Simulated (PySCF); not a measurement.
# C6H8F2O: runs on many settings, part 2 of 3

PySCF 2.14.0. Atoms count from 0. The steps go on from the part before.

## Step 4: Spin-spin couplings: PBE0/6-31G* in benzene

What the job is given:

```
{"job": {"kind": "j", "xc": "PBE0", "basis": "6-31G*", "solvent": "benzene", "scf": {"damp": 0.1, "aux": "def2-universal-jkfit"}}, "charge": 0, "multiplicity": 1}
C      1.074789     2.677038     0.489683
C      0.980511     1.457208    -0.001641
C      0.201544     0.345622     0.636332
F     -0.195616     0.716287     1.916498
C     -1.058079    -0.081333    -0.137145
C     -1.172835    -1.553677     0.253173
C      0.301064    -1.933221     0.372609
F      0.772843    -2.302319    -0.877305
O      0.988782    -0.807011     0.782616
H      0.591269     2.951037     1.411881
H      1.642847     3.440462    -0.011742
H      1.470974     1.157778    -0.916133
H     -0.885616     0.028953    -1.207268
H     -1.912736     0.519523     0.161595
H     -1.679170    -2.164824    -0.489313
H     -1.657894    -1.663310     1.222145
H      0.530325    -2.776184     1.033568
```

With the program's defaults for keys left out, this is: PBE0/6-31G* indirect spin-spin coupling, non-relativistic, IEF-PCM benzene.

Output:

```text
damping 0.10 in the first 6 cycles
final grid: 144640 points
cycle   1  E = -507.6471073578  dE =  1.376e+00  |g| = 8.990e-01  |ddm| = 3.853e+00
cycle   2  E = -507.6202058479  dE =  2.690e-02  |g| = 1.007e+00  |ddm| = 1.265e+00
cycle   3  E = -507.5755404368  dE =  4.467e-02  |g| = 1.116e+00  |ddm| = 1.381e+00
cycle   4  E = -507.4581473419  dE =  1.174e-01  |g| = 1.385e+00  |ddm| = 1.669e+00
cycle   5  E = -507.3256495571  dE =  1.325e-01  |g| = 1.586e+00  |ddm| = 2.013e+00
cycle   6  E = -506.5789406121  dE =  7.467e-01  |g| = 2.570e+00  |ddm| = 3.005e+00
cycle   7  E = -505.5371405591  dE =  1.042e+00  |g| = 3.314e+00  |ddm| = 4.269e+00
cycle   8  E = -507.7802309939  dE = -2.243e+00  |g| = 2.371e-01  |ddm| = 2.630e+00
cycle   9  E = -507.7799893826  dE =  2.416e-04  |g| = 2.467e-01  |ddm| = 3.891e-01
cycle  10  E = -507.7945418560  dE = -1.455e-02  |g| = 2.060e-02  |ddm| = 1.943e-01
cycle  11  E = -507.7946240228  dE = -8.217e-05  |g| = 8.841e-03  |ddm| = 2.427e-02
cycle  12  E = -507.7946411469  dE = -1.712e-05  |g| = 1.984e-03  |ddm| = 8.209e-03
cycle  13  E = -507.7946417994  dE = -6.525e-07  |g| = 7.355e-04  |ddm| = 1.886e-03
cycle  14  E = -507.7946419056  dE = -1.062e-07  |g| = 1.482e-04  |ddm| = 6.415e-04
cycle  15  E = -507.7946419094  dE = -3.734e-09  |g| = 5.971e-05  |ddm| = 1.397e-04
cycle  16  E = -507.7946419100  dE = -6.764e-10  |g| = 2.373e-05  |ddm| = 7.150e-05
converged SCF energy = -507.7946419100

Indirect spin-spin couplings (Hz)
  i      j    bonds     total        FC       PSO       DSO        SD
  0 C    3 F    3      5.456     6.658    -1.093     0.095    -0.205
  0 C    9 H    1    165.546   164.869    -0.097     0.775         -
  0 C   10 H    1    164.428   163.737     0.009     0.682         -
  0 C   11 H    2     -5.197    -3.523    -1.182    -0.492         -
  0 C   12 H    4      0.417     0.412     0.133    -0.128         -
  0 C   14 H    5      0.249     0.347     0.182    -0.281         -
  0 C   16 H    5      0.449     0.555     0.202    -0.309         -
  1 C    3 F    2     27.547    28.964    -2.117     0.102     0.597
  1 C    9 H    2     -7.335    -5.468    -1.481    -0.387         -
  1 C   10 H    2     -5.107    -3.337    -1.327    -0.443         -
  1 C   11 H    1    164.625   163.695    -0.167     1.097         -
  1 C   12 H    3      1.829     1.692    -0.189     0.326         -
  1 C   13 H    3      0.181     0.188     0.022    -0.029         -
  1 C   14 H    4     -0.486    -0.396     0.181    -0.271         -
  1 C   15 H    4     -0.226    -0.117     0.198    -0.307         -
  2 C    3 F    1   -236.078  -252.121     1.525     1.365    13.152
  2 C    7 F    3     -1.393    -1.128    -0.032    -0.048    -0.185
  2 C    9 H    3      6.028     6.019    -0.154     0.163         -
  2 C   10 H    3      9.515     9.677     0.152    -0.314         -
  2 C   11 H    2      6.774     6.774    -0.216     0.216         -
  2 C   12 H    2      1.263     1.264    -0.310     0.308         -
  2 C   13 H    2     -3.187    -3.224    -0.206     0.243         -
  2 C   14 H    3      6.670     6.801     0.169    -0.300         -
  2 C   15 H    3      0.238     0.319    -0.195     0.114         -
  2 C   16 H    3      6.029     6.257     0.156    -0.385         -
  3 F    4 C    2     25.060    26.267    -1.985     0.154     0.625
  3 F    5 C    3     -1.108    -0.840    -0.232     0.048    -0.084
  3 F    6 C    3      1.436     1.663     0.073    -0.092    -0.207
  3 F    7 F    4     19.076    20.337    -0.954    -1.286     0.979
  3 F    8 O    2    -41.276   -26.353    -9.114    -0.096    -5.713
  3 F    9 H    4      1.483     1.169    -1.316     1.559     0.072
  3 F   10 H    4     -0.353     0.542     0.595    -1.255    -0.236
  3 F   11 H    3     13.230    15.429    -0.253    -1.826    -0.120
  3 F   12 H    3     24.589    26.478    -0.066    -1.630    -0.193
  3 F   13 H    3      8.887     9.082    -0.432     0.817    -0.581
  3 F   14 H    4     -1.564    -0.875     0.851    -1.374    -0.167
  3 F   15 H    4     -0.390    -0.138    -1.030     0.866    -0.088
  3 F   16 H    4     -0.261    -0.096     0.672    -0.699    -0.139
  4 C    7 F    3     -0.161     0.249    -0.345     0.036    -0.101
  4 C    9 H    4     -1.314    -1.292     0.074    -0.096         -
  4 C   10 H    4     -1.367    -1.292     0.153    -0.228         -
  4 C   11 H    3      0.833     0.793    -0.035     0.074         -
  4 C   12 H    1    153.233   151.624     0.444     1.165         -
  4 C   13 H    1    156.390   154.881     0.376     1.133         -
  4 C   14 H    2     -2.493    -2.501     0.042    -0.034         -
  4 C   15 H    2     -3.592    -3.568    -0.042     0.018         -
  4 C   16 H    3      3.238     3.380     0.291    -0.433         -
  5 C    7 F    2     23.435    24.346    -1.918     0.083     0.924
  5 C    9 H    5     -0.187    -0.124     0.152    -0.216         -
  5 C   12 H    2     -3.218    -3.201    -0.036     0.019         -
  5 C   13 H    2     -2.573    -2.586     0.046    -0.034         -
  5 C   14 H    1    154.664   153.111     0.471     1.081         -
  5 C   15 H    1    152.497   150.866     0.528     1.102         -
  5 C   16 H    2      5.123     5.238    -0.057    -0.058         -
  6 C    7 F    1   -242.434  -261.707     4.848     1.165    13.260
  6 C   10 H    5      0.200     0.299     0.166    -0.265         -
  6 C   11 H    4     -0.271    -0.222     0.017    -0.067         -
  6 C   12 H    3      0.415     0.500    -0.157     0.071         -
  6 C   13 H    3      6.682     6.816     0.209    -0.342         -
  6 C   14 H    2     -3.260    -3.265    -0.119     0.124         -
  6 C   15 H    2      0.786     0.815    -0.231     0.202         -
  6 C   16 H    1    187.277   186.515    -0.744     1.506         -
  7 F    8 O    2    -42.126   -24.984   -10.830    -0.056    -6.256
  7 F    9 H    6     -0.284     0.064     0.582    -0.902    -0.027
  7 F   12 H    4     -0.463    -0.049    -1.096     0.805    -0.123
  7 F   13 H    4     -1.566    -0.793     0.831    -1.424    -0.180
  7 F   14 H    3      8.499     8.570    -0.109     0.559    -0.521
  7 F   15 H    3     27.669    30.010    -0.416    -1.736    -0.190
  7 F   16 H    2     60.641    64.016     0.776    -0.477    -3.675
  8 O    9 H    4      1.003     0.987    -0.080     0.095         -
  8 O   10 H    4      0.499     0.465    -0.093     0.127         -
  8 O   11 H    3     -0.558    -0.519     0.085    -0.124         -
  8 O   12 H    3      0.005    -0.040    -0.002     0.047         -
  8 O   13 H    3     -0.915    -1.110    -0.038     0.232         -
  8 O   14 H    3     -1.021    -1.250    -0.015     0.243         -
  8 O   15 H    3     -0.040    -0.103     0.026     0.037         -
  8 O   16 H    2    -13.671   -13.816     0.168    -0.022         -
  9 H   10 H    2     -4.145    -2.784     1.924    -3.285         -
  9 H   11 H    3     15.869    17.642     1.278    -3.050         -
  9 H   12 H    5     -0.426    -0.057     0.438    -0.808         -
  9 H   14 H    6     -0.507    -0.131     0.649    -1.026         -
  9 H   15 H    6     -0.217     0.007     0.405    -0.630         -
  9 H   16 H    6     -0.507    -0.130     0.640    -1.017         -
 10 H   11 H    3     11.211    11.889    -0.153    -0.526         -
 10 H   12 H    5     -0.172     0.100     0.301    -0.573         -
 10 H   13 H    5     -0.264     0.114     0.445    -0.823         -
 10 H   14 H    6     -0.497    -0.124     0.596    -0.968         -
 10 H   15 H    6     -0.413    -0.005     0.648    -1.056         -
 10 H   16 H    6     -0.457    -0.036     0.667    -1.088         -
 11 H   12 H    4      0.639     0.102    -1.075     1.612         -
 11 H   13 H    4     -0.246     0.214     0.628    -1.088         -
 11 H   15 H    5     -0.398     0.092     0.901    -1.391         -
 11 H   16 H    5     -0.334     0.141     0.821    -1.296         -
 12 H   13 H    2    -16.120   -15.349     0.950    -1.721         -
 12 H   14 H    3      7.049     7.067    -0.439     0.421         -
 12 H   15 H    3     10.732    11.750     1.388    -2.405         -
 12 H   16 H    4     -1.245    -0.449     1.208    -2.003         -
 13 H   14 H    3     -0.086     0.460     0.459    -1.006         -
 13 H   15 H    3      7.269     7.294    -0.434     0.409         -
 13 H   16 H    4     -0.670     0.009     1.149    -1.828         -
 14 H   15 H    2    -15.747   -14.894     1.091    -1.945         -
 14 H   16 H    3     -0.536    -0.030     0.462    -0.969         -
 15 H   16 H    3      3.212     3.221    -0.443     0.434         -
```

Wall time 33 s (1 thread of Arm Neoverse V2, shared host); peak memory 0.92 GiB.

The basis is not made for couplings: without tight functions at the nuclei these values are rough.

A choice of the couplings up to four bonds, sorted by the number of bonds; isotopes 13C, 19F, 1H, 17O:

| pair | bonds | J (Hz) | Fermi contact (Hz) | dihedral (°) |
| --- | --- | --- | --- | --- |
| C6–F7 | 1 | -242.4 | -261.7 | – |
| C2–F3 | 1 | -236.1 | -252.1 | – |
| C6–H16 | 1 | 187.3 | 186.5 | – |
| C0–H9 | 1 | 165.5 | 164.9 | – |
| C1–H11 | 1 | 164.6 | 163.7 | – |
| C0–H10 | 1 | 164.4 | 163.7 | – |
| C4–H13 | 1 | 156.4 | 154.9 | – |
| C5–H14 | 1 | 154.7 | 153.1 | – |
| C4–H12 | 1 | 153.2 | 151.6 | – |
| F7–H16 | 2 | 60.6 | 64.0 | – |
| F7–O8 | 2 | -42.1 | -25.0 | – |
| F3–O8 | 2 | -41.3 | -26.4 | – |
| C1–F3 | 2 | 27.5 | 29.0 | – |
| F3–C4 | 2 | 25.1 | 26.3 | – |
| C5–F7 | 2 | 23.4 | 24.3 | – |
| H12–H13 | 2 | -16.1 | -15.3 | – |
| H14–H15 | 2 | -15.7 | -14.9 | – |
| O8–H16 | 2 | -13.7 | -13.8 | – |
| F7–H15 | 3 | 27.7 | 30.0 | 157 |
| F3–H12 | 3 | 24.6 | 26.5 | 156 |
| H9–H11 | 3 | 15.9 | 17.6 | -179 |
| F3–H11 | 3 | 13.2 | 15.4 | 169 |
| H10–H11 | 3 | 11.2 | 11.9 | 1 |
| H12–H15 | 3 | 10.7 | 11.8 | -161 |
| C2–H10 | 3 | 9.5 | 9.7 | -180 |
| F3–H13 | 3 | 8.9 | 9.1 | 35 |
| F7–H14 | 3 | 8.5 | 8.6 | 35 |
| F3–F7 | 4 | 19.1 | 20.3 | – |
| F7–H13 | 4 | -1.6 | -0.8 | – |
| F3–H14 | 4 | -1.6 | -0.9 | – |
| F3–H9 | 4 | 1.5 | 1.2 | – |
| C4–H10 | 4 | -1.4 | -1.3 | – |
| C4–H9 | 4 | -1.3 | -1.3 | – |
| H12–H16 | 4 | -1.2 | -0.4 | – |
| O8–H9 | 4 | 1.0 | 1.0 | – |

The spin-dipole term was solved for some atoms only; pairs without it lack that part.

The response was solved for the nuclei of F, H alone, so couplings that need other nuclei can be missing.

Quadrupole couplings from the field gradients of the same density:

```
atom  isotope  eQq/h (MHz)     η
  O8      17O        -10.1  0.77
```

Joined with the shifts from before (PBE0/pcSseg-1, scaled to CDCl3), the couplings predict the line list below for 300 MHz.

1H NMR δ 6.03 (m, 1H), 5.88 (m, 1H), 5.81 (m, 1H), 5.51 (m, 1H), 2.28 (m, 1H), 2.17 (m, 1H), 2.13 (m, 1H), 2.08 (m, 1H).

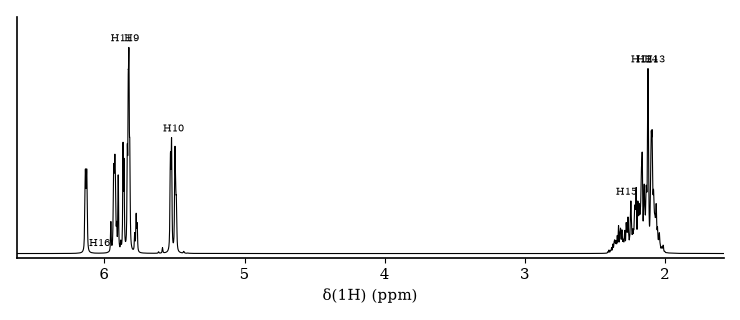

Simulated proton spectrum at 300 MHz, by exact diagonalisation of each spin system; lines 1.2 Hz wide, exchangeable protons uncoupled.

(Part 2 of 3 ends here.)
